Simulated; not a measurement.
# Liquid tellurium from first principles

122 atoms of tellurium, liquid at about 750 K and 5.77 g/cm³, followed by molecular dynamics with forces from PBE+D3(BJ). The left panel shows the mean square of the distance that atoms have moved after a given time, the right one g(r), the number of pairs at each distance against that of a uniform spread, up to 8.0 Å.

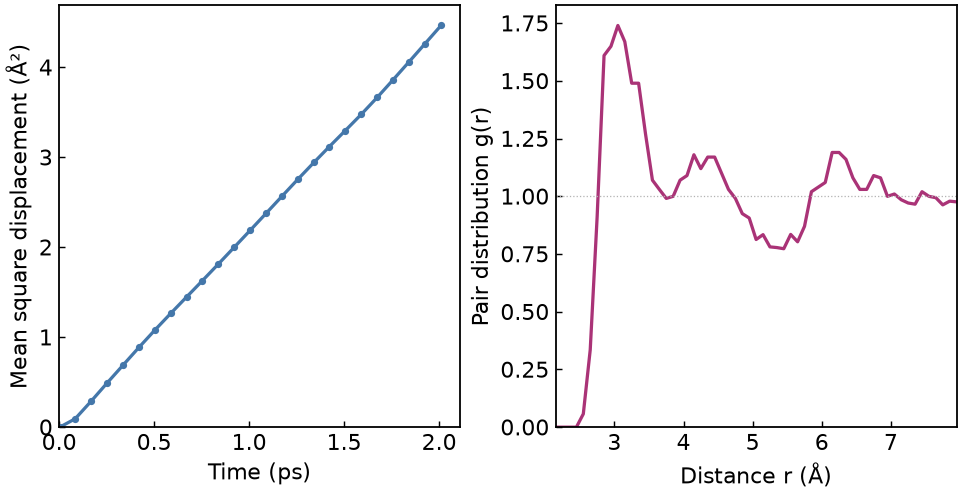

Te reaches 4.5 Å² after 2.0 ps. The slope of the second half, divided by six, gives a diffusion coefficient of about 4 × 10⁻⁵ cm²/s; a run this short in a cell this small gives such values only roughly. The first peak of g(r), at about 3.0 Å, is the distance to the nearest neighbours.

Values given without a source come from calculations.

Run time: 15 min on 1 × NVIDIA GB200 with 32 threads of Arm Neoverse V2, shared host (dynamics of 1340 steps, PBE+D3(BJ), Te, 122 atoms, k-mesh 1×1×1, cutoff 420 eV).
